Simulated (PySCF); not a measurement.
MgNH₂Cl and related structures: several calculations on one system

## 1. Relaxation

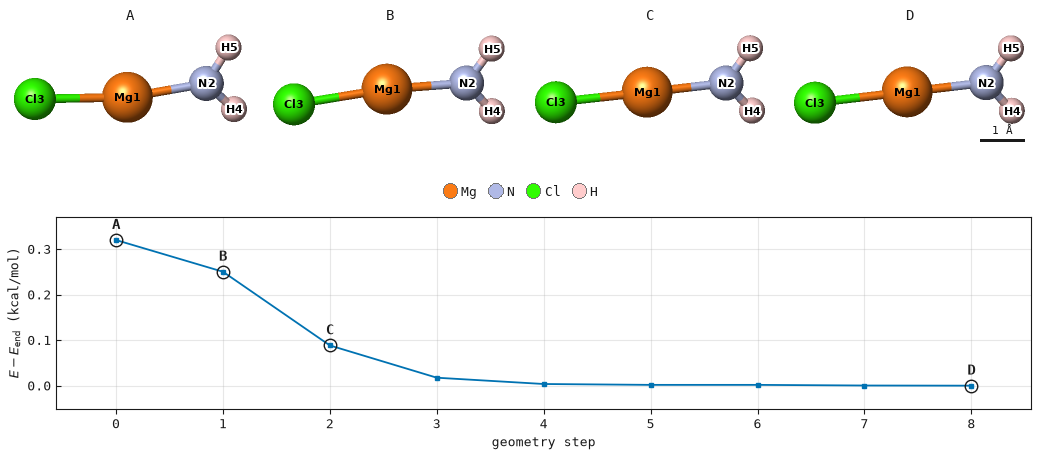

Frames of a relaxation of MgNH$_{2}$Cl, marked on the history of the run. Style: ball-and-stick. Shown at a tilt.

Computed with RKS PBE0-D4/def2-TZVP, density fitting (PySCF). 

Question: What happens along the run?

Answer: After 8 geometry steps the energy has fallen by 0.32 kcal/mol. The largest move after the best rigid fit is that of Mg1, 0.13 Å. By element the largest moves are Mg 0.13 Å, Cl 0.09 Å, H 0.06 Å, N 0.02 Å. Near-neighbour distances that change, for instance: Mg1–Cl3 2.193 → 2.184 Å, Mg1–N2 1.878 → 1.874 Å. Among the angles between lasting bonds that change: N2–Mg1–Cl3 170.6° → 180.0°. From step 0 to 1: Mg1 moves most (0.20 Å), energy −0.07 kcal/mol. From step 1 to 2: Mg1 moves most (0.08 Å), energy −0.16 kcal/mol. From step 2 to 8: Cl3 moves most (0.02 Å), energy −0.09 kcal/mol.

## 2. Relaxation

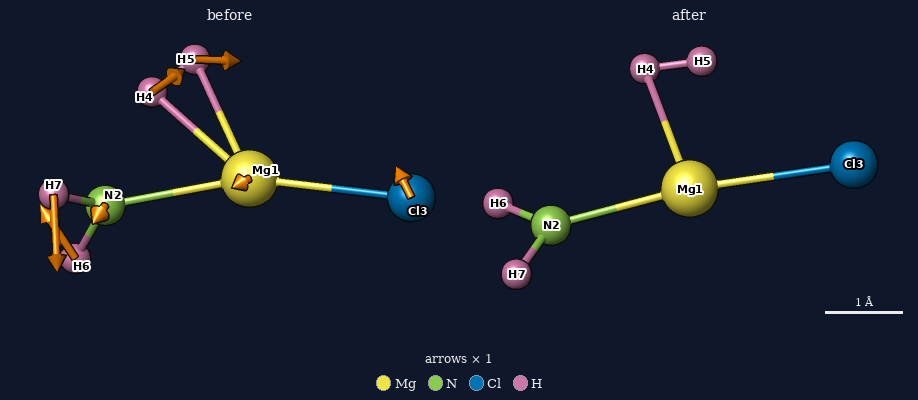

The structure of MgNH4Cl (started from a transition state, displaced along its imaginary mode) before (left) and after (right) a relaxation, at one scale. The orange arrows give the displacements, at their true length.

A ball-and-stick model, seen at a tilt.

The calculation used PySCF, RKS PBE0-D4/def2-TZVP, density fitting. 

Question: Describe what moved and what it gained.

Answer: The atom that moves furthest after the best rigid fit is H7 (1.06 Å). By element the largest moves are H 1.06 Å, Cl 0.50 Å, N 0.41 Å, Mg 0.33 Å. Among the contacts that change: Mg1–H4 1.962 → 2.308 Å, Mg1–H5 2.085 → 2.304 Å, Mg1–N2 1.924 → 1.878 Å, H4–H5 0.736 → 0.754 Å. Bond angles that change, for instance: N2–Mg1–Cl3 159.2° → 170.6°, Mg1–N2–H6 122.6° → 126.9°. Over 46 geometry steps the energy falls by 8.58 kcal/mol.

## 3. Reaction

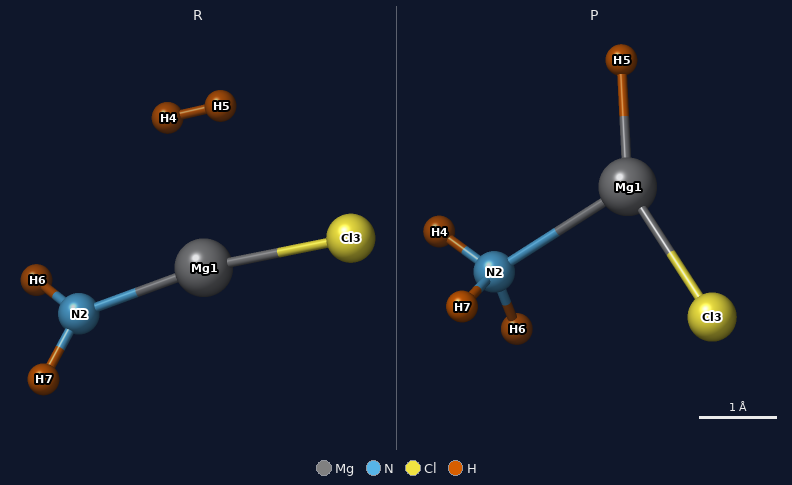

Reactant (R) and product (P) of one elementary step of MgNH4Cl. The picture is a ball-and-stick view, seen at a tilt.

Stationary points at PBE0-D4/def2-TZVP, single-point energies with CCSD(T)/CBS, CCSD(T), PBE0-D4, PBE-D4, BHLYP-D4, B3LYP-D4 (def2-TZVPP where no basis is named; PySCF 2.14.0). The energies are electronic, without zero-point or thermal terms, and both ends are the relaxed geometries reached downhill from the saddle, with any fragments still in contact. CCSD(T)/CBS stands for a frozen-core estimate: MP2 correlation extrapolated from def2-TZVPP and def2-QZVPP, CCSD(T) minus MP2 from the smaller set.

### What is the transition state like, and how high is the barrier?

Counted by bonded pieces, R holds H₂ + MgH₂NCl and P holds MgH₄NCl. From R over the saddle to P, bonds form: Mg1–H5 (2.30 → 1.94 → 1.71 Å), N2–H4 (2.85 → 1.44 → 1.01 Å). A bond breaks: H4–H5 (0.75 → 0.98 → 3.37 Å). Bonds that stay but change much: Mg1–N2 (1.88 → 1.99 → 2.18 Å). The saddle has one imaginary mode, 1051i cm⁻¹. The end P keeps a soft imaginary mode of 54i cm⁻¹, so it isn't quite a minimum. With CCSD(T)/CBS the barrier is 64.2 kJ/mol from R and 113.7 kJ/mol from P, and P lies 49.5 kJ/mol below R.

```tsv
level	barrier from R (kJ/mol)	barrier from P (kJ/mol)	P less R (kJ/mol)
CCSD(T)/CBS	64.2	113.7	−49.5
CCSD(T)	62.5	122.3	−59.8
PBE0-D4	45.3	111.3	−66.0
PBE-D4	37.6	96.3	−58.6
BHLYP-D4	63.3	131.7	−68.4
B3LYP-D4	53.8	113.5	−59.6
```

Against CCSD(T)/CBS, BHLYP-D4 comes closest on the barrier from R (−0.9 kJ/mol) and PBE-D4 misses most (−26.6 kJ/mol).

The saddle point in the same view, with dashed sticks for the bonds that form or break:

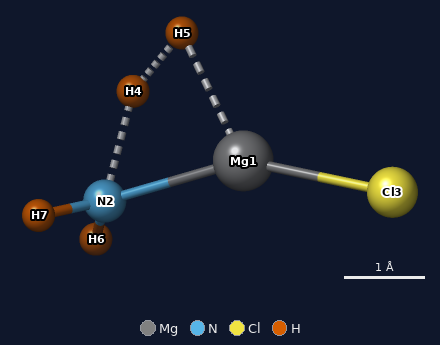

Limits of the set-up: the start holds two separate molecules, 2.3 Å apart at their closest, whose relative position is a soft coordinate.

Cost: 20 of the runs behind this (PySCF; inputs of 5 to 7 atoms) took 5.3 s to 3.1 min of wall time each (median 7 s), on 4 threads of virtual AMD Turin. Among them: PBE0-D4/def2-TZVPP (3 runs, 7 atoms), 5.3 to 5.8 s each; B3LYP-D4/def2-TZVPP (3 runs, 7 atoms), 5.6 to 7.3 s each; BHLYP-D4/def2-TZVPP (3 runs, 7 atoms), 5.6 to 6.6 s each; PBE0-D4/def2-TZVP relaxation (5 atoms), 31 s; CCSD(T)/def2-TZVPP (3 runs, 7 atoms), 1.7 to 1.9 min each; PBE0-D4/def2-TZVP (7 atoms), 3.1 min. This isn't a like-for-like benchmark. The hosts were shared, so the times are rough.
